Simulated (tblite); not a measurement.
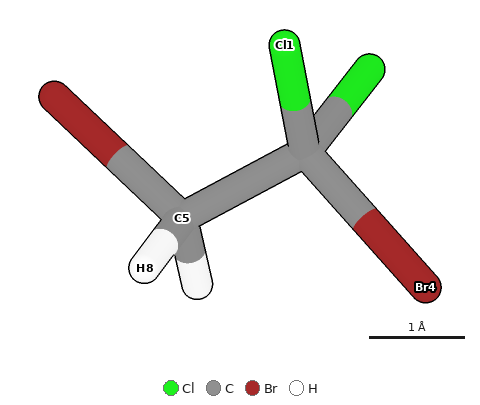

Fig. 1: The structure as given in the input (stick view, seen at a tilt; atoms are numbered from 1 in the order of the input). Bond lengths as drawn: Br–C 1.94 to 1.98 Å, C–C 1.51 Å, C–Cl 1.78 Å and C–H 1.09 Å.

Molecular dynamics of C2H2Br2Cl2

System: C2H2Br2Cl2.
Method: GFN2-xTB Langevin dynamics, gas phase (tblite 0.8.0).

Input file:
```
{"job": {"dt": 1.5, "steps": 8000, "equilibration": 400, "friction": 0.005, "h_mass": 4.0, "temperature": 500, "xc": "GFN2-xTB", "basis": "xTB", "kind": "md"}, "charge": 0, "multiplicity": 1}
Cl    -0.607052    -0.767603     1.859666
C     -0.655672    -0.123633     0.205738
Cl    -1.402317    -1.315885    -0.876909
Br    -1.756933     1.527365     0.194635
C      0.720032     0.275313    -0.273289
Br     1.914290    -1.250507    -0.329912
H      0.664966     0.684170    -1.283091
H      1.158915     1.008430     0.404900
```

The first line tells a small driver script what to run in tblite; the rest is the geometry in Å.

Launched with:
```bash
OMP_NUM_THREADS=1 python <driver script> task.json out
```

The program's output:
```
t/fs     T/K   E - E0/eV
     0.0    586.9     0.0000
   525.0    722.0     0.3368
  1050.0    357.5     0.4138
  1575.0    373.9     0.4495
  2100.0    543.4     0.3763
  2625.0    687.8     0.4219
  3150.0    489.7     0.7726
  3675.0    914.0     0.5862
  4200.0    285.6     0.4565
  4725.0    538.1     0.4884
  5250.0    648.5     0.3545
  5775.0    339.9     0.5158
  6300.0    262.1     0.2078
  6825.0    550.2     0.3479
  7350.0    405.9     0.2398
  7875.0    708.4     0.2744
  8400.0    702.0     0.3518
  8925.0    474.8     0.5041
  9450.0    356.3     0.2771
  9975.0    481.9     0.3556
 10500.0    378.9     0.3154
 11025.0    523.4     0.4914
 11550.0    403.2     0.3632
 12075.0    378.5     0.2776
 12600.0    730.7     0.3110
```

Trajectory as extended XYZ (Å, eV, eV/Å), 25 frames, from step=0 to step=8400:
```
8
Properties=species:S:1:pos:R:3:forces:R:3 step=0 time_fs=0.0 energy=-613.73870 temperature=586.9
Cl   -0.6071   -0.7676    1.8597    0.0000  -0.0020  -0.0020
C    -0.6557   -0.1236    0.2057   -0.0010   0.0010   0.0030
Cl   -1.4023   -1.3159   -0.8769   -0.0010   0.0000   0.0000
Br   -1.7569    1.5274    0.1946   -0.0010   0.0020   0.0020
C     0.7200    0.2753   -0.2733    0.0020  -0.0010  -0.0020
Br    1.9143   -1.2505   -0.3299    0.0020   0.0010   0.0030
H     0.6650    0.6842   -1.2831    0.0000  -0.0010  -0.0040
H     1.1589    1.0084    0.4049   -0.0010   0.0000   0.0010
8
Properties=species:S:1:pos:R:3:forces:R:3 step=350 time_fs=525.0 energy=-613.40189 temperature=722.0
Cl   -0.4621   -1.1166    1.8436    0.4700  -0.2720  -0.4370
C    -1.1204   -0.2293    0.4508   -0.5780   1.1450   1.3700
Cl   -2.7156   -0.8437    0.1315   -0.2640  -0.5820  -0.7000
Br   -1.5198    1.6120    1.2302    0.1000   0.4630   0.0670
C    -0.2458    0.1066   -0.6913    2.7230  -0.4330   0.5500
Br    0.3853   -1.5313   -1.5718   -0.1540  -0.0170  -0.0950
H    -0.7174    0.7176   -1.4295   -0.3650   0.3290  -0.3530
H     0.7675    0.5993   -0.3423   -1.9320  -0.6320  -0.4020
8
Properties=species:S:1:pos:R:3:forces:R:3 step=700 time_fs=1050.0 energy=-613.32495 temperature=357.5
Cl   -1.8541   -1.5947    1.4652   -0.3850  -0.3690  -0.2320
C    -2.0143   -0.0761    0.6053    0.3900   0.8610  -0.0460
Cl   -3.4735    0.1624   -0.3254   -0.4970  -0.0620   0.5640
Br   -1.7435    1.2939    2.1745   -0.3130  -0.0090  -0.7060
C    -0.8544    0.1386   -0.3470    0.5910  -0.4360   0.4980
Br   -0.9011   -1.3620   -1.6174    0.1210   0.2880  -0.0800
H    -0.9128    1.0979   -0.9651    0.3590  -1.2190   1.1870
H     0.0289   -0.0945    0.3190   -0.2660   0.9480  -1.1860
8
Properties=species:S:1:pos:R:3:forces:R:3 step=1050 time_fs=1575.0 energy=-613.28923 temperature=373.9
Cl   -3.0149   -1.9167    0.6985    0.0950  -0.6430   0.6660
C    -2.6391   -0.3249    0.2103    1.0330   0.9540   0.4110
Cl   -3.7112    0.1151   -1.0729   -0.6420   0.2810  -0.7090
Br   -2.7256    1.1061    1.6376   -0.9540   0.0490   0.7410
C    -1.1996    0.0193   -0.1621   -0.7810  -0.6020  -1.5240
Br   -0.4499   -1.3852   -1.3302   -0.0200   0.4780   0.1370
H    -1.3481    0.9659   -0.6892    0.6560  -0.1150  -0.4660
H    -0.5416    0.2048    0.6472    0.6140  -0.4020   0.7440
8
Properties=species:S:1:pos:R:3:forces:R:3 step=1400 time_fs=2100.0 energy=-613.36244 temperature=543.4
Cl   -1.7232   -1.4910    0.1612    0.2580  -1.4690   0.3310
C    -2.4385   -0.0386   -0.3241    1.0850   1.4830  -1.0260
Cl   -3.9750   -0.1817   -1.2330    0.1040  -0.4760  -0.5160
Br   -2.9425    0.9983    1.1859    0.0090   0.7440   1.1270
C    -1.3917    0.8097   -1.1420    0.2150  -1.0840   0.3940
Br   -0.7135   -0.2581   -2.6881   -0.3380   0.4950   0.5400
H    -1.9537    1.6357   -1.4825   -0.3430   1.0450  -0.8250
H    -0.4738    1.1928   -0.6186   -0.9900  -0.7380  -0.0250
8
Properties=species:S:1:pos:R:3:forces:R:3 step=1750 time_fs=2625.0 energy=-613.31676 temperature=687.8
Cl   -2.0483   -1.1934   -0.5109    0.2350  -1.1100  -0.0500
C    -2.4686    0.2622   -1.2375   -1.4440   1.7100  -0.2720
Cl   -4.0638    0.2971   -2.1306    0.0840  -0.5060   0.4650
Br   -2.6971    1.6046    0.3045    0.0350   0.0220  -0.1690
C    -1.5114    0.9066   -2.1677   -0.8810   1.5000  -1.4650
Br   -1.3435   -0.0078   -3.8687    0.3020  -0.3710   0.1300
H    -1.7971    1.9420   -2.5204   -0.5780  -0.8430   0.5720
H    -0.6135    1.1301   -1.7032    2.2470  -0.4030   0.7890
8
Properties=species:S:1:pos:R:3:forces:R:3 step=2100 time_fs=3150.0 energy=-612.96609 temperature=489.7
Cl   -1.9964   -1.0462   -1.6814   -0.7260   0.6990  -0.0700
C    -2.6075    0.5751   -2.4024    0.5860  -1.4750  -1.6220
Cl   -4.1101    0.4517   -3.3151   -0.4950  -0.6750  -0.1740
Br   -2.7915    1.7993   -1.1363   -0.7630   2.3070   3.1400
C    -1.5636    1.1332   -3.3168    2.8700  -0.0720   0.4140
Br   -0.9282   -0.3789   -4.3870    0.3490   0.4820  -0.6290
H    -1.8261    1.9478   -4.0006   -0.3850  -0.3210   0.2800
H    -0.6579    1.5401   -2.6566   -1.4380  -0.9460  -1.3380
8
Properties=species:S:1:pos:R:3:forces:R:3 step=2450 time_fs=3675.0 energy=-613.15254 temperature=914.0
Cl   -2.1974   -1.3121   -2.7675   -0.8830   0.3630  -0.0770
C    -2.8191    0.2256   -3.6064    0.2660  -1.5200   0.8860
Cl   -4.3236   -0.0327   -4.5070    0.5750   0.0500   0.5150
Br   -3.1023    1.4793   -1.9739    0.0530  -0.2530  -1.0300
C    -1.6432    0.6361   -4.4657   -1.9560  -1.5850  -0.5650
Br   -0.8915   -0.9270   -5.5286   -0.3540   0.9850   0.4770
H    -2.0752    1.2871   -5.1787    0.3960   1.0630  -0.8200
H    -0.9579    0.9699   -3.7693    1.9030   0.8980   0.6140
8
Properties=species:S:1:pos:R:3:forces:R:3 step=2800 time_fs=4200.0 energy=-613.28223 temperature=285.6
Cl   -3.4889   -0.6479   -3.6045    0.5580  -0.2200  -0.2160
C    -2.6459    0.7814   -4.3271   -0.1510  -0.6030  -0.4010
Cl   -3.5270    1.0486   -5.8969    0.1410   0.5560   0.6170
Br   -2.8329    2.1194   -2.9243   -0.0110   0.5510  -0.2910
C    -1.1297    0.6408   -4.6248   -1.2810  -0.0720   1.2060
Br   -0.8401   -0.5420   -6.0370    0.3360  -1.1130  -0.8690
H    -0.8403    1.6166   -5.0598    0.3980  -0.3130   1.0970
H    -0.6839    0.1742   -3.6847    0.0090   1.2130  -1.1440
8
Properties=species:S:1:pos:R:3:forces:R:3 step=3150 time_fs=4725.0 energy=-613.25032 temperature=538.1
Cl   -2.9932    0.2696   -3.1003   -0.0880   0.7120   0.1000
C    -2.7006    1.9574   -3.6106   -0.1050   0.0170  -2.4200
Cl   -3.8979    2.4175   -4.9730   -0.0080  -0.2070   0.9430
Br   -2.7147    3.3070   -2.2403   -0.1770  -0.2160   0.1910
C    -1.3532    2.0702   -4.3114    0.4680  -0.2030  -0.6850
Br   -1.0883    0.9334   -6.0612   -0.4430   0.7130   1.3290
H    -1.0908    3.1100   -4.6875   -0.3120  -1.2930   0.8220
H    -0.6780    1.5838   -3.6096    0.6650   0.4770  -0.2800
8
Properties=species:S:1:pos:R:3:forces:R:3 step=3500 time_fs=5250.0 energy=-613.38420 temperature=648.5
Cl   -1.6130    0.7609   -1.9635   -0.0130  -0.2880   0.8360
C    -2.4619    2.2095   -2.4281   -0.4030  -0.1750  -0.6240
Cl   -4.1817    1.7293   -2.7985    0.7480   0.3360  -0.2480
Br   -2.6865    3.6018   -0.9038    0.4780  -0.5580  -0.7040
C    -1.6007    2.7712   -3.5638   -0.5910   0.3220  -0.2520
Br   -1.2781    1.5061   -5.0977   -0.3190   0.3960   0.7550
H    -2.0258    3.6649   -4.0639    0.2860  -0.3640   0.5500
H    -0.6098    2.9190   -3.1195   -0.1860   0.3310  -0.3130
8
Properties=species:S:1:pos:R:3:forces:R:3 step=3850 time_fs=5775.0 energy=-613.22292 temperature=339.9
Cl   -2.1350    0.7624   -2.2258    0.7050  -1.7870   0.5530
C    -2.9660    2.1866   -2.5462   -1.7440  -0.1420   1.2010
Cl   -4.7297    1.6866   -3.0606    1.1330   0.6570  -0.0060
Br   -3.1708    3.0916   -0.7872   -0.0350   0.3930  -0.1810
C    -2.1467    2.9450   -3.4937   -1.3150   1.7230  -1.1920
Br   -2.0911    1.8420   -5.0492    0.5830  -0.0090  -0.7180
H    -2.5744    3.9112   -3.8266   -0.3800  -0.3330   0.1480
H    -1.2171    3.2554   -3.0726    1.0540  -0.5020   0.1950
8
Properties=species:S:1:pos:R:3:forces:R:3 step=4200 time_fs=6300.0 energy=-613.53091 temperature=262.1
Cl   -1.5916    2.4241   -2.0277   -1.0560   0.2010  -0.6560
C    -3.3982    2.6391   -2.4126    0.7320   0.1540   0.8510
Cl   -4.1431    1.0234   -2.4058    0.1750   0.5690  -0.1650
Br   -4.0894    3.6944   -0.8071    0.0110  -0.2660  -0.4240
C    -3.7542    3.4959   -3.6341    0.8360  -0.3810   1.2470
Br   -3.1762    2.6107   -5.2319    0.1290   0.1630  -0.1800
H    -4.8265    3.4977   -3.6147   -0.6440   0.3320  -0.3350
H    -3.3322    4.5211   -3.5127   -0.1830  -0.7730  -0.3380
8
Properties=species:S:1:pos:R:3:forces:R:3 step=4550 time_fs=6825.0 energy=-613.39081 temperature=550.2
Cl   -2.0408    1.8935   -1.4765   -0.2060  -0.4630  -0.2780
C    -3.6438    2.4859   -2.0890    1.5120   1.1910   0.3700
Cl   -4.8680    1.3186   -2.0727   -0.5260  -0.6380   0.0520
Br   -3.9539    4.0177   -0.8669   -0.6930   0.2600   0.6440
C    -3.4759    3.2380   -3.3867    0.1080  -0.5570  -0.1580
Br   -2.5770    2.0357   -4.7220   -0.7690   0.5540   0.2320
H    -4.4783    3.6404   -3.6138    0.4840  -0.3810  -0.7610
H    -2.7792    4.0607   -3.2532    0.0910   0.0350  -0.1010
8
Properties=species:S:1:pos:R:3:forces:R:3 step=4900 time_fs=7350.0 energy=-613.49888 temperature=405.9
Cl   -1.9541    2.3039   -0.8739    1.0520  -0.3110   0.2140
C    -3.4668    2.5802   -1.5336   -1.9060   0.8490   0.4720
Cl   -4.7982    1.8781   -0.4926    0.3480  -0.2650   0.1070
Br   -3.9024    4.5884   -1.4261    0.1950  -0.0290  -0.1630
C    -3.7703    2.1931   -2.9403    0.7230  -0.5140  -0.3970
Br   -2.9972    0.4684   -3.3784    0.1530  -0.2760   0.0110
H    -4.8262    2.0380   -3.0569   -0.5220   0.3120  -0.2130
H    -3.3525    2.8777   -3.6714   -0.0420   0.2330  -0.0310
8
Properties=species:S:1:pos:R:3:forces:R:3 step=5250 time_fs=7875.0 energy=-613.46427 temperature=708.4
Cl   -2.4425    2.8220   -1.6510    1.4350   0.1590  -1.1990
C    -3.9193    3.0626   -0.8856   -0.9960  -0.0860  -0.1100
Cl   -3.5633    3.1307    0.8275   -0.4190  -0.1020   0.6980
Br   -4.7757    4.8690   -1.4059    0.1460  -0.3760   0.0160
C    -4.9104    1.9958   -1.3109    0.3700  -0.4290  -0.7740
Br   -4.1319    0.1569   -1.3297   -0.1960   0.5960   0.1880
H    -5.7586    1.9657   -0.6872   -0.8970  -0.0710   1.0990
H    -5.3184    2.1117   -2.3261    0.5580   0.3080   0.0820
8
Properties=species:S:1:pos:R:3:forces:R:3 step=5600 time_fs=8400.0 energy=-613.38695 temperature=702.0
Cl   -3.3600    2.7730   -3.1749    0.3020  -0.4200  -0.9240
C    -4.0815    2.9045   -1.5912   -1.6310   0.7860  -1.5570
Cl   -2.9205    3.3711   -0.5298    1.4730   0.5580   1.9080
Br   -5.4607    4.4198   -1.8448   -0.1810   0.1990   0.2090
C    -4.9187    1.7462   -1.2210   -0.8890  -1.1990  -0.9940
Br   -3.6514    0.2275   -1.1566   -0.5110   0.0050   0.3200
H    -5.4626    1.9203   -0.2864    0.3570  -0.3310   0.0080
H    -5.6885    1.4856   -2.0370    1.0800   0.4020   1.0300
8
Properties=species:S:1:pos:R:3:forces:R:3 step=5950 time_fs=8925.0 energy=-613.23456 temperature=474.8
Cl   -4.1325    2.2631   -3.5304   -0.0920  -1.0820  -1.7040
C    -3.9315    2.9522   -2.0037    2.0700   0.9230  -0.5590
Cl   -2.2214    3.5473   -1.8811    0.2820   0.8500  -0.2730
Br   -5.2814    4.2738   -1.8502   -0.5000   1.0730   0.3900
C    -4.0331    2.0494   -0.8927   -2.5570  -1.6170   2.3310
Br   -2.8304    0.5091   -0.6937   -0.2070   0.4690  -0.3480
H    -3.9927    2.6179    0.0584    0.1790  -0.3270  -0.3080
H    -5.0923    1.6593   -0.9767    0.8260  -0.2890   0.4700
8
Properties=species:S:1:pos:R:3:forces:R:3 step=6300 time_fs=9450.0 energy=-613.46157 temperature=356.3
Cl   -5.1639    2.3542   -1.8275    0.1460  -0.4810  -0.0020
C    -3.6233    3.0599   -1.4207    0.5950   1.0490   0.3740
Cl   -2.5232    3.1520   -2.8400   -0.3900  -0.0650   0.3650
Br   -4.0637    4.9381   -0.7567   -0.0010   0.2390  -0.3660
C    -2.8910    2.5507   -0.1838   -0.7100   1.6780   0.7150
Br   -2.2037    0.8740   -0.3586    0.6910  -2.0450  -0.2870
H    -2.0567    3.2305    0.1043   -0.4220  -0.1830  -0.4950
H    -3.5930    2.5883    0.6723    0.0920  -0.1920  -0.3050
8
Properties=species:S:1:pos:R:3:forces:R:3 step=6650 time_fs=9975.0 energy=-613.38312 temperature=481.9
Cl   -4.6864    3.0646   -2.4150    0.0790   0.5930   0.5660
C    -3.0104    3.7785   -2.0460   -0.4900  -1.7690  -0.2640
Cl   -2.4000    4.1193   -3.6486    0.6910   0.0290  -0.4010
Br   -2.9782    5.3802   -1.0372   -0.2770   0.4000   0.5030
C    -2.2634    2.6707   -1.2710   -3.3650  -0.8330  -0.1180
Br   -2.2663    0.9555   -2.2381    0.0620   0.2600  -0.0280
H    -1.2774    2.8941   -1.1339    2.4130   0.7220   0.6460
H    -2.8513    2.4219   -0.3275    0.8860   0.5980  -0.9040
8
Properties=species:S:1:pos:R:3:forces:R:3 step=7000 time_fs=10500.0 energy=-613.42332 temperature=378.9
Cl   -4.1714    4.1782   -3.3615    0.5320   0.3800  -0.5210
C    -2.7956    3.9217   -2.2569   -0.2560  -0.1070  -0.1930
Cl   -1.1340    3.6933   -2.9844   -0.9210   0.5630   0.0160
Br   -2.9002    5.3499   -0.9328    0.4650   0.3970   0.0060
C    -3.1149    2.6842   -1.4969   -1.7530  -0.3430   0.1380
Br   -3.4544    1.2026   -2.7496    0.1520   0.1420   0.5230
H    -2.3097    2.4596   -0.8666    1.2190  -0.7470   0.8590
H    -4.0186    2.8331   -0.8374    0.5620  -0.2850  -0.8270
8
Properties=species:S:1:pos:R:3:forces:R:3 step=7350 time_fs=11025.0 energy=-613.24733 temperature=523.4
Cl   -2.6201    4.3034   -3.9642   -0.5650  -0.1290  -0.0800
C    -2.2540    3.7849   -2.3451    0.5610  -0.0910   0.8990
Cl   -0.5626    3.0805   -2.4474   -0.5230   0.3060   0.3560
Br   -2.2642    5.4037   -1.1505    0.1960  -0.0940  -0.0930
C    -3.1707    2.8204   -1.6052   -1.1140   0.3750  -2.8500
Br   -3.1455    1.1079   -2.7414   -0.6760   0.7880   0.3910
H    -2.7607    2.4167   -0.7660    1.4830  -0.5850   2.4150
H    -4.1650    3.2512   -1.3011    0.6400  -0.5710  -1.0370
8
Properties=species:S:1:pos:R:3:forces:R:3 step=7700 time_fs=11550.0 energy=-613.37546 temperature=403.2
Cl   -1.9767    4.0558   -3.4897   -0.2730   0.5850  -0.2340
C    -1.8577    3.5719   -1.8310    0.9230  -0.8360  -0.3160
Cl   -0.1253    2.8931   -1.7150   -0.9480   0.5150   0.5030
Br   -2.2074    5.1796   -0.5448    0.3380  -0.9620  -0.6340
C    -2.8625    2.4913   -1.5293   -1.1820   0.2590   0.3840
Br   -3.2153    1.0723   -2.9019    0.5580   0.6420   0.5340
H    -2.6926    2.0013   -0.5726    0.3620  -0.1720  -0.0980
H    -3.8541    2.9682   -1.4343    0.2210  -0.0310  -0.1380
8
Properties=species:S:1:pos:R:3:forces:R:3 step=8050 time_fs=12075.0 energy=-613.46114 temperature=378.5
Cl   -2.4910    4.3075   -3.1963   -0.3990   0.2800   0.0270
C    -2.2370    3.9922   -1.4769    1.3030  -0.1460  -0.1310
Cl   -0.3796    4.1149   -1.2601   -0.6070   0.2420   0.2130
Br   -3.0384    5.3293   -0.3253   -0.1790  -0.1990  -0.0690
C    -2.5844    2.5641   -1.1519   -1.7660  -0.5040   0.4730
Br   -1.5485    1.4513   -2.2805    0.3540  -0.7950  -0.2400
H    -2.4364    2.2870   -0.0915    0.2970   0.3170  -0.4070
H    -3.6630    2.2647   -1.3739    0.9960   0.8050   0.1340
8
Properties=species:S:1:pos:R:3:forces:R:3 step=8400 time_fs=12600.0 energy=-613.42767 temperature=730.7
Cl   -2.1515    6.3073   -2.6777    0.5970  -0.3050   0.3260
C    -2.3930    5.2176   -1.2842   -0.5750  -0.4400   0.3040
Cl   -1.0124    4.7948   -0.2401    0.1220   0.1530  -0.7190
Br   -3.5872    6.2592   -0.0212   -0.1700  -0.2290  -0.2520
C    -3.1505    3.9692   -1.7621    0.4910  -0.4050   1.3180
Br   -2.0243    2.4498   -2.4105   -0.3320   0.8680   0.1180
H    -3.7575    3.5101   -0.9662    0.4200   0.1980   0.1160
H    -3.8405    4.2650   -2.5024   -0.5530   0.1590  -1.2110
```

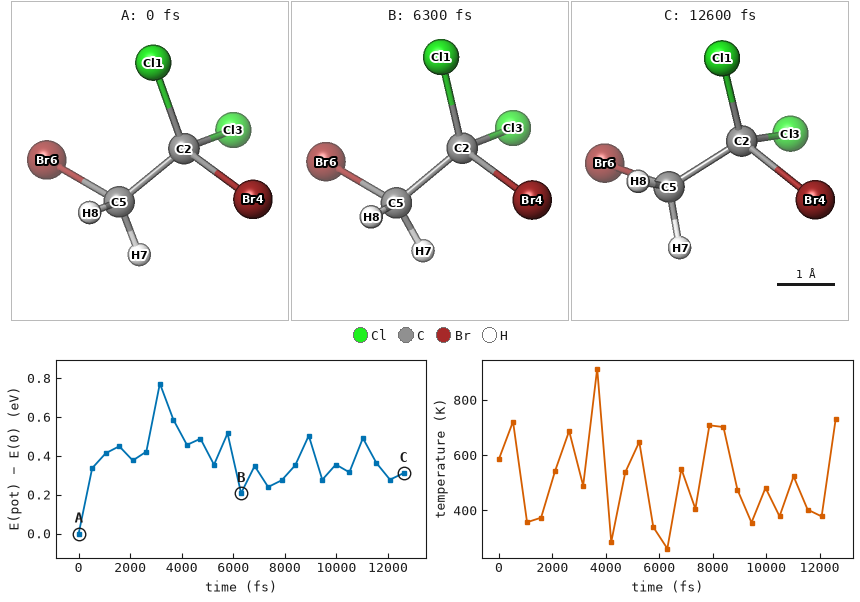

Fig. 2: Frames of the molecular dynamics (ball-and-stick, seen at a tilt) above the curves, on which the letters mark them. The trajectory kept here has 25 frames over 12600 fs. The temperature starts at 587 K, ranges from 262 to 914 K and averages 489 K over the second half. The potential energy ends 0.311 eV above its first value. After an unweighted best fit of the last frame on the first, the root-mean-square displacement is 0.25 Å, and Br6 has moved furthest (0.41 Å).

Results in brief:

- outcome: finished
- mean temperature over the second half: 489 K
- trajectory: 25 frames kept, 12600 fs
- hardware: 1 CPU thread, shared host
- wall time: 68 s
- peak memory: 0.54 GiB

Hardware used: one thread of AMD EPYC 7B13. The machine was shared with other jobs.
